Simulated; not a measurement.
# Molecular dynamics of MgH3Cl2O10 (charge −1) (part 2 of 4)

Continued. System: MgH3Cl2O10 (defect cell, 16 atoms in the cell, total charge −1). Method: DFT PBE, scalar-relativistic, plane waves, PAW, no spin polarisation; cutoff 420 eV, 2×2×2 k-mesh, Fermi–Dirac smearing of 0.05 eV. The structure derives from an entry of the Crystallography Open Database. One setting was made poor on purpose. It belongs to a series of runs on one base structure; here: dynamics from the last frame of the run before.

Geometry of the input (Å; fractional positions):
```
7.3378  -2.6615  0.0000
7.3378  2.6615  0.0000
-1.7323  0.0000  5.2694
Mg 0.0186  -0.0074  0.5325
H  0.2355  0.0281  0.3402
H  0.6847  1.0567  0.6675
H  0.9008  0.7354  0.5668
Cl 0.5955  0.6513  0.9166
Cl 0.3497  0.4065  0.1859
O  0.8509  0.8985  0.5907
O  0.1119  0.1262  0.4615
O  0.3213  0.3191  0.9099
O  0.6321  0.6966  0.1953
O  0.7388  0.3724  0.8287
O  0.6302  0.2623  0.2632
O  0.1848  0.6904  0.2327
O  0.2995  0.8104  0.8521
O  0.2677  0.3645  0.3464
O  0.6620  0.7283  0.7752
```

**Output, continued**
```
SCF iter   1: F=—  HF=-9785.969872 eV  |F-HF|=—  |Δ(HF+E_count)|=         —  Δρ=1.47e-3  dr2=2.68e-3  ethr=2.35e-6  ⟨swp⟩=3.0  Hψ=2189  notcnv=0
preconditioner: auto → Resta (q_TF=auto, 2.368 Å⁻¹)  ε∞=3.1  [insulator: Δε(μ)=3.212 eV  Ē_g=15.688 eV  σ=0.050 eV  W_gap=1.00  n_scr=36 (ndim 8)  ℏωp=22.6 eV  f_vac=0.198  D(μ)=0.00/eV (n_scr^D=0)  ε∞_Penn≈3.1]
SCF iter   2: F=—  HF=-9785.969392 eV  |F-HF|=—  |Δ(HF+E_count)|=   4.80e-4  Δρ=7.47e-4  dr2=4.82e-4  ethr=2.35e-6  ⟨swp⟩=2.0  Hψ=632  notcnv=0
SCF iter   3: F=—  HF=-9785.969365 eV  |F-HF|=—  |Δ(HF+E_count)|=   2.69e-5  Δρ=2.95e-4  dr2=1.65e-4  ethr=5.48e-7  ⟨swp⟩=2.0  Hψ=762  notcnv=0
SCF iter   4: F=—  HF=-9785.969345 eV  |F-HF|=—  |Δ(HF+E_count)|=   1.98e-5  Δρ=7.14e-5  dr2=1.12e-5  ethr=1.88e-7  ⟨swp⟩=2.9  Hψ=823  notcnv=0
SCF iter   5: F=—  HF=-9785.969529 eV  |F-HF|=—  |Δ(HF+E_count)|=   1.84e-4  Δρ=3.24e-5  dr2=2.26e-6  ethr=1.27e-8  ⟨swp⟩=2.0  Hψ=770  notcnv=0
SCF iter   6: F=—  HF=-9785.969529 eV  |F-HF|=—  |Δ(HF+E_count)|=   8.34e-8  Δρ=1.33e-5  dr2=3.67e-7  ethr=2.57e-9  ⟨swp⟩=2.0  Hψ=734  notcnv=0
SCF iter   7: F=—  HF=-9785.969529 eV  |F-HF|=—  |Δ(HF+E_count)|=   1.03e-7  Δρ=5.22e-6  dr2=5.17e-8  ethr=4.17e-10  ⟨swp⟩=2.0  Hψ=662  notcnv=0
SCF iter   8: F=-9785.969529 eV  HF=-9785.969529 eV  |F-HF|=1.23e-9  |Δ(HF+E_count)|=   3.18e-9  Δρ=1.81e-6  dr2=6.25e-9  ethr=1.82e-11  ⟨swp⟩=5.0  Hψ=1633  notcnv=0
SCF 201 converged in 8 iterations: F = -9785.969529 eV  dr2 = 6.25e-9
md step   200: t =   100.00 fs  T =   351.4 K  F+E_penalty+E_count = -9785.96952945 eV  E_kin = 0.681385 eV  conserved = -9785.63620503 eV  (8 SCF iters)
```

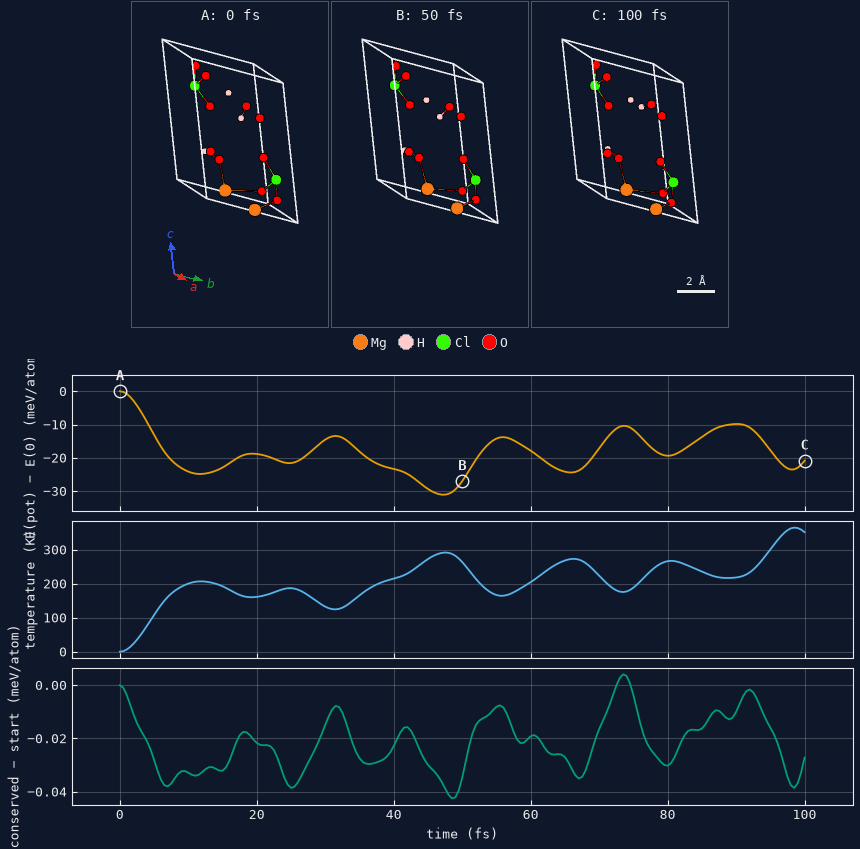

**Figure 1.** Frames of the molecular dynamics (ball-and-stick, reduced simulation cell, seen slightly off an axis) above the curves, on which the letters mark them. The trajectory kept here has 201 frames over 100 fs. The temperature starts at 0 K, ranges from 0 to 365 K and averages 238 K over the second half. The potential energy ends 20.9 meV/atom below its first value. The conserved quantity stays within 0.047 meV/atom. With the common drift removed, the root-mean-square displacement is 0.33 Å, and H3 has moved furthest (0.67 Å).

```
SCF converged after 8 iterations
Free energy (F): -9785.969529 eV
Harris-Foulkes:  -9785.969529 eV  (|F-HF|=1.23e-9)
Internal energy: -9785.969529 eV  (E = F + TS)
E sigma→0 (E₀):  -9785.969529 eV
Fermi energy:    4.149055 eV
--- Per-component energies (eV) ---
  E_band       = -964.579972
  E_kinetic    = 2229.867541
  E_local      = -8174.189659  (includes V_loc(G=0)·N_el)
  E_nonlocal   = 643.074329
  E_hartree    = 2995.474795
  E_xc         = -1012.331954
  E_vxc        = -1263.890825  (∫ρ·V_xc dr)
  E_paw        = -3199.770143  (= ΣΔE_a)
  E_vpaw       = -390.412189  (= ΣTr[D̂ρ^β])
  E_aug_tail   = 0.020945  (compensation charges beyond the density's cutoff)
  E_ewald      = -3268.115384
  E_smearing   = -0.000000  (= −TS)
  E_closure    = -0.000000  (closes the sum)
  E_deformation_potential = -8.586301  (in the stress; not in F)
  Σ components = -9785.969529   (vs F -9785.969529, Δ=0.00e0)
--- Forces (eV/Å), atoms counted from 1 ---
  atom   1  Mg    -0.27723636    -0.42223190     0.72518730
  atom   2  H     -0.11175052     0.30641568     0.09065843
  atom   3  H      0.14936423    -0.03250463    -0.16610620
  atom   4  H     -0.30941430     0.38387593     0.24227882
  atom   5  Cl    -2.68060311     0.83840812     0.47609006
  atom   6  Cl     0.43346317    -0.46965964     2.50079732
  atom   7  O     -0.09935597    -0.53196596    -0.40705834
  atom   8  O      0.36222657    -0.47116322    -0.08857613
  atom   9  O     -0.35678130    -0.49154288    -1.73405495
  atom  10  O      0.52456030     0.26190536    -0.13281579
  atom  11  O      0.73425979    -0.11250668    -0.49423438
  atom  12  O     -0.41458876     0.65887609    -0.80885894
  atom  13  O      0.15846558     0.53155093     0.05223429
  atom  14  O      0.75243610    -0.46678736     0.29077866
  atom  15  O      0.06342916     0.24494420    -0.22145894
  atom  16  O      1.07158059    -0.22760436    -0.32487520
  max |Σ_I F_I| component: 5.52e-5 eV/Å
--- MD trajectory: 200 steps, t = 0.0 → 100.0 fs ---
  final state: T = 351.4 K   F+E_penalty+E_count = -9785.96952945 eV   E_kin = 0.681385 eV
  conserved energy: peak-to-peak 7.443e-4 eV (4.652e-5 eV/atom) over 100.0 fs
```

**Trajectory as extended XYZ (Å, eV, eV/Å), 28 of the 201 frames kept, from step=0 to step=200**
```
16
Lattice="7.3378 -2.6615 0.0000 7.3378 2.6615 0.0000 -1.7323 0.0000 5.2694" Properties=species:S:1:pos:R:3:forces:R:3 step=0 time_fs=0.0 energy=-9785.63577 temperature=0.0
Mg   -0.8397   -0.0692    2.8059    0.0425   0.2889   0.3328
H     1.3450   -0.5520    1.7925    0.1859  -0.1454  -0.2052
H    11.6217    0.9899    3.5174   -0.8297  -0.1558   0.0251
H    11.0240   -0.4402    2.9866    0.1647   0.4627   0.1720
Cl    7.5607    0.1484    4.8299   -0.4704   1.1851  -0.9638
Cl    5.2268    0.1510    0.9797   -0.8460  -1.3434  -1.0852
O    11.8129    0.1266    3.1126    0.4249  -0.0325   0.2088
O     0.9477    0.0383    2.4317    0.3604   0.3327  -0.0257
O     3.1227   -0.0058    4.7948    0.8466   0.4929   2.3590
O     9.4113    0.1715    1.0294    0.4411  -0.3488  -1.5793
O     6.7180   -0.9753    4.3670    0.5071  -0.3520   0.3461
O     6.0924   -0.9792    1.3870   -0.4820   0.0943  -0.3158
O     6.0191    1.3456    1.2264    0.5331   0.8907  -0.7840
O     6.6680    1.3599    4.4902    1.1317  -0.8150   0.2448
O     4.0388    0.2577    1.8254    0.0509  -0.4751  -0.3985
O     8.8588    0.1767    4.0851   -2.0607  -0.0793   1.6690
16
Lattice="7.3378 -2.6615 0.0000 7.3378 2.6615 0.0000 -1.7323 0.0000 5.2694" Properties=species:S:1:pos:R:3:forces:R:3 step=7 time_fs=3.5 energy=-9785.75677 temperature=62.3
Mg   -0.8396   -0.0685    2.8067    0.0676   0.3045   0.3193
H     1.3527   -0.5560    1.7853   -0.0476   0.1699   0.1413
H    11.5762    0.9808    3.5184   -0.5135  -0.1440  -0.0177
H    11.0277   -0.4200    2.9945   -0.2709  -0.1086  -0.0144
Cl    7.5599    0.1504    4.8283   -0.6309   0.9941  -0.8741
Cl    5.2255    0.1488    0.9780   -0.6368  -1.0652  -0.7582
O    11.8146    0.1269    3.1135    0.5311   0.5081   0.4265
O     0.9492    0.0392    2.4313    0.5675   0.0171  -0.3488
O     3.1257   -0.0040    4.8033    0.7474   0.4387   2.0138
O     9.4129    0.1703    1.0236    0.4411  -0.3273  -1.4056
O     6.7199   -0.9766    4.3682    0.4924  -0.3299   0.3270
O     6.0906   -0.9788    1.3858   -0.4444   0.0526  -0.3002
O     6.0210    1.3488    1.2235    0.3939   0.6986  -0.7859
O     6.6722    1.3569    4.4910    1.0408  -0.6896   0.1841
O     4.0390    0.2559    1.8239    0.0358  -0.4660  -0.3817
O     8.8513    0.1764    4.0911   -1.7735  -0.0530   1.4748
16
Lattice="7.3378 -2.6615 0.0000 7.3378 2.6615 0.0000 -1.7323 0.0000 5.2694" Properties=species:S:1:pos:R:3:forces:R:3 step=15 time_fs=7.5 energy=-9785.96618 temperature=170.7
Mg   -0.8390   -0.0659    2.8095    0.1556   0.3520   0.2710
H     1.3607   -0.5453    1.7876    0.1108  -0.0911  -0.1404
H    11.4589    0.9513    3.5166    0.2254  -0.0186  -0.0651
H    11.0108   -0.4073    3.0010    0.4259  -0.2604  -0.1936
Cl    7.5562    0.1564    4.8230   -1.1520   0.3548  -0.4822
Cl    5.2215    0.1423    0.9733    0.0372  -0.2435   0.3424
O    11.8197    0.1314    3.1185   -0.9263   0.4624   0.6096
O     0.9556    0.0410    2.4284    0.3082   0.2575  -0.0081
O     3.1357    0.0019    4.8304    0.3814   0.2585   0.7505
O     9.4188    0.1659    1.0048    0.4175  -0.2590  -0.8074
O     6.7264   -0.9810    4.3726    0.3991  -0.2881   0.2418
O     6.0847   -0.9781    1.3819   -0.3184  -0.0824  -0.2262
O     6.0265    1.3584    1.2131    0.0193   0.1806  -0.7374
O     6.6861    1.3477    4.4935    0.6859  -0.2308  -0.0316
O     4.0394    0.2497    1.8189   -0.0486  -0.4219  -0.2826
O     8.8275    0.1757    4.1109   -0.7211   0.0299   0.7593
16
Lattice="7.3378 -2.6615 0.0000 7.3378 2.6615 0.0000 -1.7323 0.0000 5.2694" Properties=species:S:1:pos:R:3:forces:R:3 step=22 time_fs=11.0 energy=-9786.03158 temperature=205.5
Mg   -0.8377   -0.0617    2.8134    0.2441   0.3914   0.1910
H     1.3762   -0.5397    1.7805   -0.0099   0.0284   0.0095
H    11.3759    0.9238    3.5083    0.4305   0.2149   0.0142
H    11.0355   -0.4312    2.9835    0.4815  -0.3943  -0.2688
Cl    7.5489    0.1630    4.8167   -1.5636  -0.4681   0.0591
Cl    5.2181    0.1355    0.9703    0.7620   0.5744   1.6083
O    11.8183    0.1391    3.1275   -1.1679   0.2668   0.5474
O     0.9641    0.0441    2.4252    0.3012   0.1183  -0.0848
O     3.1476    0.0091    4.8602   -0.1033   0.0352  -0.9538
O     9.4272    0.1600    0.9818    0.3260  -0.1792   0.0106
O     6.7353   -0.9872    4.3783    0.1731  -0.2948   0.0962
O     6.0769   -0.9781    1.3766   -0.1329  -0.2689  -0.0752
O     6.0316    1.3684    1.1982   -0.2934  -0.2425  -0.5607
O     6.7036    1.3377    4.4955    0.0901   0.4411  -0.3219
O     4.0394    0.2410    1.8122   -0.1845  -0.3334  -0.0746
O     8.8008    0.1752    4.1343    0.6471   0.1107  -0.1964
16
Lattice="7.3378 -2.6615 0.0000 7.3378 2.6615 0.0000 -1.7323 0.0000 5.2694" Properties=species:S:1:pos:R:3:forces:R:3 step=30 time_fs=15.0 energy=-9786.00244 temperature=192.3
Mg   -0.8347   -0.0546    2.8189    0.3315   0.4556   0.0993
H     1.3927   -0.5297    1.7735   -0.0378   0.0146   0.0304
H    11.3333    0.9194    3.5004   -0.0076   0.0844   0.0189
H    11.1237   -0.5116    2.9273    0.0803  -0.0263  -0.0807
Cl    7.5344    0.1685    4.8097   -1.2172  -1.4055   0.5795
Cl    5.2174    0.1302    0.9734    1.2991   1.1936   2.2186
O    11.8074    0.1502    3.1426   -0.2454  -0.1200   0.2686
O     0.9764    0.0488    2.4208    0.1435   0.1013  -0.0385
O     3.1601    0.0177    4.8852   -0.5515  -0.1821  -2.4620
O     9.4396    0.1516    0.9560    0.0818  -0.0829   1.0149
O     6.7467   -0.9971    4.3856   -0.2529  -0.3569  -0.1209
O     6.0670   -0.9806    1.3700    0.1383  -0.4865   0.1862
O     6.0347    1.3778    1.1763   -0.4796  -0.4846  -0.1603
O     6.7242    1.3307    4.4947   -0.8047   1.2897  -0.6562
O     4.0377    0.2280    1.8041   -0.3635  -0.1574   0.2919
O     8.7764    0.1757    4.1590    1.8857   0.1629  -1.1898
16
Lattice="7.3378 -2.6615 0.0000 7.3378 2.6615 0.0000 -1.7323 0.0000 5.2694" Properties=species:S:1:pos:R:3:forces:R:3 step=37 time_fs=18.5 energy=-9785.93848 temperature=161.1
Mg   -0.8304   -0.0460    2.8243    0.3942   0.5285   0.0384
H     1.4030   -0.5195    1.7705    0.0579  -0.1431  -0.1189
H    11.2988    0.9250    3.4947   -0.3134  -0.2883  -0.1097
H    11.2144   -0.5843    2.8683   -0.0859   0.7022   0.2519
Cl    7.5175    0.1686    4.8055    0.1172  -1.7372   0.6027
Cl    5.2212    0.1295    0.9835    1.0960   1.2063   1.0504
O    11.7953    0.1591    3.1581    0.3005  -0.6228  -0.0113
O     0.9883    0.0538    2.4166   -0.1249   0.2321   0.1350
O     3.1671    0.0239    4.8891   -0.5543  -0.2474  -2.2105
O     9.4512    0.1436    0.9408   -0.2445   0.0018   1.5572
O     6.7549   -1.0085    4.3912   -0.6422  -0.3845  -0.2798
O     6.0592   -0.9865    1.3656    0.3716  -0.5783   0.4246
O     6.0339    1.3824    1.1557   -0.4445  -0.4420   0.3091
O     6.7362    1.3341    4.4890   -1.3680   1.5768  -0.7571
O     4.0334    0.2153    1.7992   -0.4032   0.0438   0.5916
O     8.7689    0.1774    4.1719    1.8434   0.1522  -1.4736
16
Lattice="7.3378 -2.6615 0.0000 7.3378 2.6615 0.0000 -1.7323 0.0000 5.2694" Properties=species:S:1:pos:R:3:forces:R:3 step=44 time_fs=22.0 energy=-9785.95378 temperature=170.8
Mg   -0.8242   -0.0347    2.8300    0.4458   0.5841  -0.0279
H     1.4160   -0.5201    1.7600   -0.1571   0.1332   0.2079
H    11.2302    0.9014    3.4776   -0.3128  -0.2569  -0.1106
H    11.2884   -0.5916    2.8317   -0.7825   0.0376   0.0163
Cl    7.5010    0.1631    4.8032    1.6966  -1.2641   0.2949
Cl    5.2284    0.1328    0.9970    0.2142   0.6924  -0.9450
O    11.7857    0.1643    3.1740    1.0235  -0.0838   0.1850
O     0.9997    0.0601    2.4130   -0.0471  -0.0553  -0.1910
O     3.1702    0.0284    4.8774   -0.2539  -0.2176  -0.8405
O     9.4611    0.1355    0.9367   -0.5965   0.0816   1.4868
O     6.7585   -1.0228    4.3948   -0.8717  -0.2932  -0.3362
O     6.0542   -0.9967    1.3643    0.5174  -0.4758   0.5700
O     6.0299    1.3839    1.1372   -0.2299  -0.1844   0.7642
O     6.7386    1.3488    4.4779   -1.3551   1.0060  -0.5371
O     4.0263    0.2029    1.7985   -0.1491   0.2125   0.6573
O     8.7743    0.1802    4.1744    0.8582   0.0837  -1.1939
16
Lattice="7.3378 -2.6615 0.0000 7.3378 2.6615 0.0000 -1.7323 0.0000 5.2694" Properties=species:S:1:pos:R:3:forces:R:3 step=52 time_fs=26.0 energy=-9785.97102 temperature=182.5
Mg   -0.8143   -0.0183    2.8363    0.4208   0.6027  -0.1171
H     1.4169   -0.5130    1.7647    0.0968  -0.1980  -0.1806
H    11.1149    0.8393    3.4432    0.2616  -0.0531  -0.0053
H    11.2813   -0.5808    2.7985   -0.0602   0.2396   0.2003
Cl    7.4888    0.1519    4.8017    2.6382  -0.1454  -0.0282
Cl    5.2374    0.1391    1.0085   -0.8853  -0.2776  -2.5152
O    11.7821    0.1684    3.1934   -0.2280  -0.5408  -0.1207
O     1.0119    0.0676    2.4079   -0.3752   0.2686   0.1699
O     3.1716    0.0316    4.8568    0.0912  -0.1546   0.6627
O     9.4669    0.1270    0.9448   -0.8970   0.1438   0.7471
O     6.7549   -1.0417    4.3960   -0.8031   0.0312  -0.2422
O     6.0528   -1.0123    1.3678    0.4501  -0.0367   0.5223
O     6.0233    1.3841    1.1230    0.1004   0.1873   1.1039
O     6.7296    1.3738    4.4606   -0.7668  -0.3609  -0.0060
O     4.0171    0.1905    1.8034    0.3551   0.3429   0.4417
O     8.7879    0.1841    4.1667   -0.3987  -0.0490  -0.6325
16
Lattice="7.3378 -2.6615 0.0000 7.3378 2.6615 0.0000 -1.7323 0.0000 5.2694" Properties=species:S:1:pos:R:3:forces:R:3 step=59 time_fs=29.5 energy=-9785.87977 temperature=138.1
Mg   -0.8035   -0.0007    2.8412    0.3317   0.5737  -0.1970
H     1.4220   -0.5210    1.7582   -0.1226   0.1324   0.1610
H    11.0405    0.7801    3.4134    0.5789   0.4229   0.2475
H    11.2577   -0.5528    2.7885    0.3604  -0.1931   0.0837
Cl    7.4872    0.1413    4.8003    2.4787   0.6293  -0.1462
Cl    5.2424    0.1438    1.0102   -1.4493  -1.0439  -2.7034
O    11.7780    0.1684    3.2099   -0.9218  -0.5890  -0.2627
O     1.0202    0.0757    2.4040   -0.1283  -0.0542  -0.1878
O     3.1734    0.0332    4.8430    0.2453  -0.1241   1.3192
O     9.4651    0.1206    0.9581   -0.9824   0.1641  -0.0846
O     6.7455   -1.0581    4.3951   -0.4861   0.4685  -0.0608
O     6.0552   -1.0265    1.3750    0.2375   0.4887   0.3056
O     6.0182    1.3855    1.1189    0.2929   0.3675   1.1808
O     6.7154    1.3936    4.4450   -0.1637  -1.4658   0.4487
O     4.0116    0.1822    1.8112    0.7796   0.3946   0.1076
O     8.7973    0.1872    4.1547   -1.0508  -0.1716  -0.2116
16
Lattice="7.3378 -2.6615 0.0000 7.3378 2.6615 0.0000 -1.7323 0.0000 5.2694" Properties=species:S:1:pos:R:3:forces:R:3 step=67 time_fs=33.5 energy=-9785.88155 temperature=141.7
Mg   -0.7890    0.0230    2.8458    0.1919   0.5114  -0.1916
H     1.4167   -0.5197    1.7640    0.0623  -0.1069  -0.1229
H    11.0300    0.7723    3.4134    0.3743   0.5517   0.2725
H    11.2723   -0.5525    2.7853    0.1337  -0.4466  -0.0491
Cl    7.4952    0.1316    4.7982    1.4229   0.9887  -0.0712
Cl    5.2425    0.1451    1.0014   -1.2435  -1.3324  -1.7388
O    11.7661    0.1634    3.2268   -0.4250  -0.4634  -0.1931
O     1.0283    0.0851    2.3984   -0.2237   0.1766   0.0809
O     3.1775    0.0338    4.8387    0.2126  -0.1506   1.2320
O     9.4543    0.1146    0.9724   -0.8559   0.1588  -0.8490
O     6.7304   -1.0726    4.3937   -0.0033   0.9428   0.1428
O     6.0600   -1.0382    1.3858   -0.0669   1.0084  -0.0654
O     6.0148    1.3903    1.1248    0.2219   0.1843   1.0191
O     6.6976    1.4032    4.4312    0.3536  -2.1590   0.7423
O     4.0123    0.1762    1.8211    0.9782   0.4069  -0.2516
O     8.7989    0.1892    4.1389   -1.1333  -0.2707   0.0433
16
Lattice="7.3378 -2.6615 0.0000 7.3378 2.6615 0.0000 -1.7323 0.0000 5.2694" Properties=species:S:1:pos:R:3:forces:R:3 step=74 time_fs=37.0 energy=-9785.97389 temperature=192.6
Mg   -0.7752    0.0466    2.8489    0.0144   0.4041  -0.0921
H     1.4145   -0.5246    1.7620   -0.0159   0.0260   0.0039
H    11.0709    0.8268    3.4442    0.2589  -0.1493  -0.1011
H    11.3039   -0.5971    2.7821   -0.0792   0.4199   0.3488
Cl    7.5074    0.1264    4.7961    0.0020   0.9811   0.0773
Cl    5.2383    0.1417    0.9875   -0.3742  -0.9520  -0.1354
O    11.7520    0.1550    3.2401   -0.0166  -0.6243  -0.2736
O     1.0340    0.0943    2.3936   -0.0254   0.0346  -0.0424
O     3.1828    0.0332    4.8443    0.0064  -0.2306   0.4651
O     9.4379    0.1107    0.9788   -0.5707   0.1446  -1.1621
O     6.7169   -1.0782    4.3934    0.3785   1.1494   0.2359
O     6.0638   -1.0409    1.3950   -0.2872   1.2307  -0.4014
O     6.0134    1.3959    1.1381   -0.0546  -0.2602   0.7012
O     6.6844    1.3949    4.4247    0.6318  -2.2423   0.7724
O     4.0204    0.1742    1.8280    0.8131   0.3763  -0.4442
O     8.7917    0.1888    4.1251   -0.6814  -0.3081   0.0478
```

The PBE dynamics run behind this (16 atoms in its input) took 6.2 min on one thread of AMD EPYC 7R13 (Zen 3), with a peak memory of 0.59 GiB. Command: `dft run input.yaml --threads 1 --pin off --max-ram 3072MiB --backend cpu --events-out ev --progress --plain --runs-dir out`. The host was shared with other jobs. The program was a development build.
